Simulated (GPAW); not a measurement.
# CH$_{4}$OZn: atomisation calculation

System: CH$_{4}$OZn.
Method: revPBE/plane waves, RKS, scalar-relativistic datasets (GPAW 26.7.0).

The geometry comes from this level: GFN2-xTB.

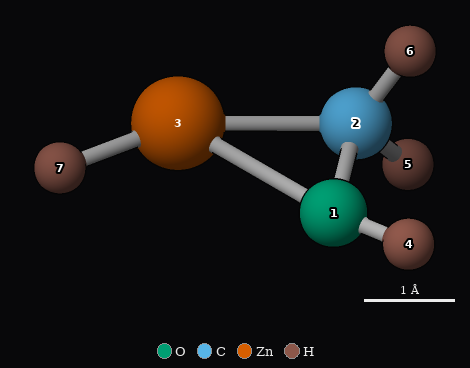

Figure 1. The input geometry (ball-and-stick view, seen at a tilt; atoms are numbered from 1 in the order of the input). Sticks mark near contacts. Bond lengths as drawn: C–H 1.09 Å, C–O 1.46 Å, C–Zn 1.98 Å, H–O 0.97 Å, H–Zn 1.51 Å and O–Zn 2.24 Å.

## Input file (mol.py)
```python
from ase import Atoms
from ase.io.zmatrix import parse_zmatrix
from gpaw import GPAW, PW

zmat = """
O
C 1 r2
Zn 2 r3 1 a3
H 1 r4 2 a4 3 d4
H 2 r5 1 a5 4 d5
H 2 r6 5 a6 1 d6
H 3 r7 2 a7 5 d7
"""
values = dict(r2=1.45771, r3=1.984072, a3=79.4387, r4=0.96517, a4=110.06634, d4=179.77053, r5=1.093174, a5=108.92785, d5=58.28787, r6=1.093188, a6=107.5911, d6=117.82676, r7=1.505539, a7=151.6722, d7=105.72364)
molecule = parse_zmatrix(zmat, defs=values)
molecule.set_cell([14.0, 14.0, 14.0])
molecule.center()

calc = GPAW(mode=PW(450), xc="revPBE", maxiter=120, symmetry="off", txt="-")
molecule.calc = calc

xcs = ["BLYP", "RPBE", "TPSS", "MGGA_X_MS2+GGA_C_REGTPSS", "AM05"]
e = molecule.get_potential_energy()
e_mol = {"revPBE": e}
for xc in xcs:
    e_mol[xc] = e + calc.get_xc_difference(xc)

e_atom = {}
for symbol in sorted(set(molecule.symbols)):
    atom = Atoms(symbol, cell=molecule.cell, pbc=molecule.pbc)
    atom.center()
    atom.calc = GPAW(mode=PW(450),
                     xc="revPBE",
                     maxiter=150,
                     symmetry="off",
                     hund=True,
                     txt=f'{symbol}_atom.txt')
    e = atom.get_potential_energy()
    e_atom[symbol] = {"revPBE": e}
    for xc in xcs:
        e_atom[symbol][xc] = e + atom.calc.get_xc_difference(xc)

atomisation = {xc: sum(e_atom[x][xc] for x in molecule.symbols) - e_mol[xc] for xc in e_mol}
for xc, de in atomisation.items():
    print(f'{xc:32} {de:9.3f} eV')
```

Hardware: 1 thread of Intel Xeon @ 2.70GHz, 189 GiB of memory available, shared host.

Run as:
```bash
python3 -u mol.py | tee mol.out
```

## Output
```
__  _  _
 | _ |_)|_||  |
 |__||  | ||/\| - 26.7.0

units:  Angstrom and eV
cores:  1
OpenMP: False

Versions:
  Python: 3.12.14
  ASE:    3.29.0
  Numpy:  2.5.5
  Scipy:  1.18.1
  Libxc:  7.0.0

Input parameters:
  mode=PW(ecut=450.00000000000006),
  maxiter=120,
  symmetry=Symmetry(point_group=False, time_reversal=False),
  xc=XC(name='revPBE')

Diagonalizing LCAO Hamiltonian
Converting LCAO to pw mode
          .---------------------------------.
         /|                                 |
        / |                                 |
       /  |                                 |
      /   |                                 |
     /    |                                 |
    /     |                                 |
   /      |                                 |
  /       |                                 |
 *        |                                 |
 |        |                                 |
 |        |                                 |
 |        |           H Zn                  |
 |        |             H                   |
 |        |        HO   C                   |
 |        |             H                   |
 |        |                                 |
 |        .---------------------------------.
 |       /                                 /
 |      /                                 /
 |     /                                 /
 |    /                                 /
 |   /                                 /
 |  /                                 /
 | /                                 /
 |/                                 /
 *---------------------------------*

Atoms  # Å, Bohr magnetons
|   | symbol |        x |        y |        z |    initial magnetic moments |
|---|--------|----------|----------|----------|-----------------------------|
| 0 |      O | 6.259423 | 5.892129 | 6.999745 | ( 0.0000,  0.0000,  0.0000) |
| 1 |      C | 7.717133 | 5.892129 | 6.999745 | ( 0.0000,  0.0000,  0.0000) |
| 2 |     Zn | 7.353478 | 7.842589 | 6.999745 | ( 0.0000,  0.0000,  0.0000) |
| 3 |      H | 5.928266 | 4.985556 | 6.996114 | ( 0.0000,  0.0000,  0.0000) |
| 4 |      H | 8.071734 | 5.352099 | 6.117897 | ( 0.0000,  0.0000,  0.0000) |
| 5 |      H | 8.070098 | 5.351833 | 7.882103 | ( 0.0000,  0.0000,  0.0000) |
| 6 |      H | 6.408279 | 9.014444 | 6.998736 | ( 0.0000,  0.0000,  0.0000) |

Unit cell  # Å
| periodic |         x |         y |         z |   lengths |    angles |
|----------|-----------|-----------|-----------|-----------|-----------|
|       no | 14.000000 |  0.000000 |  0.000000 | 14.000000 | 90.000000 |
|       no |  0.000000 | 14.000000 |  0.000000 | 14.000000 | 90.000000 |
|       no |  0.000000 |  0.000000 | 14.000000 | 14.000000 | 90.000000 |

Number of symmetries: 1
Symmetry operations  # r_c * U_cc + t_c -> r_c
|   | kind |            matrix            |
|---|------|------------------------------|
| 0 |  E   |  1, 0, 0,  0, 1, 0,  0, 0, 1 |

BZ-sampling:
  Number of BZ points: 1
  Number of IBZ points: 1

  Monkhorst-Pack size: [1, 1, 1]
  Monkhorst-Pack shift: [0, 0, 0]

K-points  # in reciprocal-cell coordinates
|   |                                coordinates |     weight |
|---|--------------------------------------------|------------|
| 0 | (  0.00000000,   0.00000000,   0.00000000) | 1.00000000 |

Plane wave coefficients: 29795
Cutoff: 450.00000000000006 eV

Spin-components: 1 (collinear spins)
Bands:           20
Projectors:      28
Spin-degeneracy: 2
Datatype:        float64

  Storage: CPU
  Wave functions: 9_534_400 bytes (9_534_400 per core)
  Projectors: 16_685_200 bytes (16_685_200 per core)

Parallelization:
  kpt:    1
  domain: 1
  band:   1

Density:
  Valence electrons: 26.0
  Components: 1
  Grid points: [70 70 70]
  Charge: 0.0  # |e|

Potential:
  Grid points: [70 70 70]

species:
  O:
    name:    Oxygen
    Z:       8.0
    valence: 6
    core:    2
    charge:  0.0  # [|e|]
    file:    O.revPBE.gz
    compensation charges:
      type: gauss
      rc: 0.21  # [Å]
      lmax: 2
    cutoffs:
      filter: 1.17  # [Å]
      core: 0.83  # [Å]
    projectors
    | kind |    occ | energy [eV] | rcut [Å] |
    |------|--------|-------------|----------|
    |   2s |  2.000 |     -23.998 |    0.688 |
    |   2p |  4.000 |      -8.969 |    0.598 |
    |    s |        |       3.214 |    0.688 |
    |    p |        |      18.243 |    0.598 |
    |    d |        |       0.000 |    0.619 |

    Using partial waves for O as LCAO basis

  C:
    name:    Carbon
    Z:       6.0
    valence: 4
    core:    2
    charge:  0.0  # [|e|]
    file:    C.revPBE.gz
    compensation charges:
      type: gauss
      rc: 0.20  # [Å]
      lmax: 2
    cutoffs:
      filter: 1.14  # [Å]
      core: 1.14  # [Å]
    projectors
    | kind |    occ | energy [eV] | rcut [Å] |
    |------|--------|-------------|----------|
    |   2s |  2.000 |     -13.783 |    0.635 |
    |   2p |  2.000 |      -5.237 |    0.635 |
    |    s |        |      13.429 |    0.635 |
    |    p |        |      21.974 |    0.635 |
    |    d |        |       0.000 |    0.635 |

    Using partial waves for C as LCAO basis

  Zn:
    name:    Zinc
    Z:       30.0
    valence: 12
    core:    18
    charge:  0.0  # [|e|]
    file:    Zn.revPBE.gz
    compensation charges:
      type: gauss
      rc: 0.37  # [Å]
      lmax: 2
    cutoffs:
      filter: 2.14  # [Å]
      core: 2.28  # [Å]
    projectors
    | kind |    occ | energy [eV] | rcut [Å] |
    |------|--------|-------------|----------|
    |   4s |  2.000 |      -5.896 |    1.286 |
    |   4p |  0.000 |      -1.089 |    1.270 |
    |   3d | 10.000 |     -10.079 |    1.180 |
    |    s |        |      21.315 |    1.286 |
    |    p |        |      26.122 |    1.270 |
    |    d |        |      17.133 |    1.180 |

    Using partial waves for Zn as LCAO basis

  H:
    name:    Hydrogen
    Z:       1.0
    valence: 1
    core:    0
    charge:  0.0  # [|e|]
    file:    H.revPBE.gz
    compensation charges:
      type: gauss
      rc: 0.15  # [Å]
      lmax: 2
    cutoffs:
      filter: 0.85  # [Å]
      core: 0.53  # [Å]
    projectors
    | kind |    occ | energy [eV] | rcut [Å] |
    |------|--------|-------------|----------|
    |   1s |  1.000 |      -6.547 |    0.476 |
    |    s |        |      20.664 |    0.476 |
    |    p |        |       0.000 |    0.476 |

    Using partial waves for H as LCAO basis

Reference energy: -51987.485139  # eV

eigensolver:
  PPCG
  Converge bands: occupied
  niter=2

density mixing:
  MSR1-Mixer
  Pratt-step length: 0.05
  Maximum mixing coefficient: 0.75
  Old densities: 10
  SVD Regularization: 0.005
  Good broyden scale: 1.0
  Trust region scale: 1.0
  Backstep threshold: 4.0
  History deletion threshold: 6.0
  Fourier metric: weight=20.0, sigma=0.015

occupation numbers:
  # Zero width

poisson solver:
  ecut: 3600.0000000000005  # eV

xc functional:
  name: revPBE with 2 nearest neighbor stencil

Initialization done in: 4.309 s

convergence criteria:
- Maximum [total energy] change in last 3 cyles: 0.0005 eV / valence electron
- Maximum integral of absolute [dens]ity change: 0.0001 electrons / valence electron
- Maximum integral of absolute [eigenst]ate change: 4e-08 eV^2 / valence electron
maximum number of iterations: 120

SCF iterations
|iter     |     time |      energy | eigst |  dens |
|---------|----------|-------------|-------|-------|
|iter:   1| 00:00:05 |  -31.002113 | +0.70 |       |
|iter:   2| 00:00:08 |  -30.325157 | -1.31 | -0.80 |
|iter:   3| 00:00:10 |  -27.551936 | -0.40 | -0.84 |
|iter:   4| 00:00:13 |  -27.516471 | -1.49 | -1.45 |
|iter:   5| 00:00:15 |  -27.509274 | -2.50 | -1.83 |
|iter:   6| 00:00:18 |  -27.509507c| -3.17 | -2.30 |
|iter:   7| 00:00:20 |  -27.509679c| -4.14 | -2.74 |
|iter:   8| 00:00:23 |  -27.509726c| -4.67 | -3.16 |
|iter:   9| 00:00:26 |  -27.509729c| -5.64 | -3.66 |
|iter:  10| 00:00:29 |  -27.509730c| -5.78 | -4.12c|
|iter:  11| 00:00:31 |  -27.509730c| -6.87 | -4.67c|
|iter:  12| 00:00:34 |  -27.509730c| -7.63c| -5.18c|

Converged in 12 steps
SCF loop duration: 29.722 s (2.477 s/step)
Energy contributions relative to reference atoms: (reference = -51987.485139)

Energy contributions:
  Kinetic:          24.165920
  Coulomb:         -24.825647
  Zero:             -0.040311
  External:          0.000000
  Xc:              -26.809692
  Entropy:           0.000000
  Spinorbit:         0.000000
  ----------------------------
  Free energy:     -27.509730
  Extrapolated:    -27.509730

dipole moment: (0.168546, -0.334417, -0.001020)  # |e|*Ang

Fermi level: -3.433
Eigenvalues  # (at kpt = [0.000, 0.000, 0.000])
| band index |      eig [eV] | occ [0-2] |
|------------|---------------|-----------|
|          0 |       -25.544 |     2.000 |
|        ... |               |           |
|          5 |       -10.642 |     2.000 |
|          6 |       -10.618 |     2.000 |
|          7 |       -10.380 |     2.000 |
|          8 |        -9.956 |     2.000 |
|          9 |        -9.166 |     2.000 |
|         10 |        -7.276 |     2.000 |
|         11 |        -6.334 |     2.000 |
|         12 |        -5.857 |     2.000 |
|         13 |        -1.008 |     0.000 |
|         14 |        -0.733 |     0.000 |
|         15 |        -0.716 |     0.000 |
|         16 |        -0.024 |     0.000 |
|         17 |         0.374 |     0.000 |
|         18 |         0.467 |     0.000 |
|         19 |         0.511 |     0.000 |

Gap: 4.849 eV
Transition (v -> c):
  (s=0, k=0, n=12, [0.00, 0.00, 0.00]) -> (s=0, k=0, n=13, [0.00, 0.00, 0.00])
No difference between direct/indirect transitions
vacuum-level: 0.138  # V
revPBE                              20.482 eV
BLYP                                20.647 eV
RPBE                                20.381 eV
TPSS                                21.278 eV
MGGA_X_MS2+GGA_C_REGTPSS            21.120 eV
AM05                                22.694 eV
```

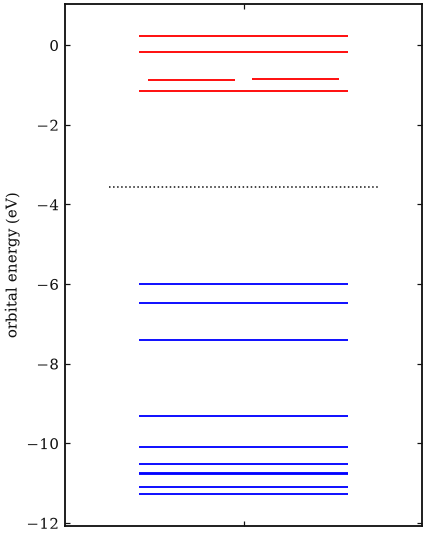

Figure 2. Orbital energies near the frontier; the dotted line parts filled from empty levels, and levels within 0.02 eV of each other stand side by side. Highest filled −6.00 eV, lowest empty −1.15 eV, 4.85 eV apart.

## Key numbers

```json
{"quantity": "outcome", "value": "converged"}
{"quantity": "energy relative to the program's reference atoms", "value": "−27.5097 eV"}
{"quantity": "atomisation energy", "value": "20.482 eV"}
{"quantity": "HOMO", "value": "−6.00 eV"}
{"quantity": "LUMO", "value": "−1.15 eV"}
{"quantity": "dipole moment", "value": "1.80 D"}
{"quantity": "wall time", "value": "3.5 min"}
{"quantity": "peak memory", "value": "2.3 GiB"}
```
